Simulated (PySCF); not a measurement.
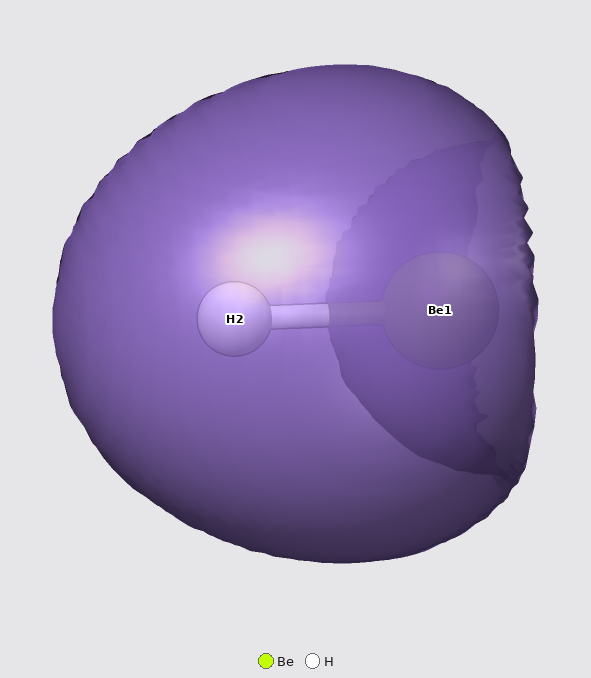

Figure. BeH (charge +1). Isosurface of the ELF at 0.85 (purple), seen from one side. Core shells and regions of very low density are left out.

Level of theory: PBE0/pcseg-2, non-relativistic, at a bond length of 1.322 Å (PySCF).

```yaml
atoms:
  - { symbol: Be, position_ang: [0.0000, 0.0000, -0.1330] }
  - { symbol: H, position_ang: [0.0000, 0.0000, 1.1890] }
```

Q: Where are the electrons localised?

A: The ELF exceeds this value in one region around a hydrogen nucleus.

Values along some short contacts:
Be–H (1.32 Å): the ELF climbs to about 1 towards the hydrogen.
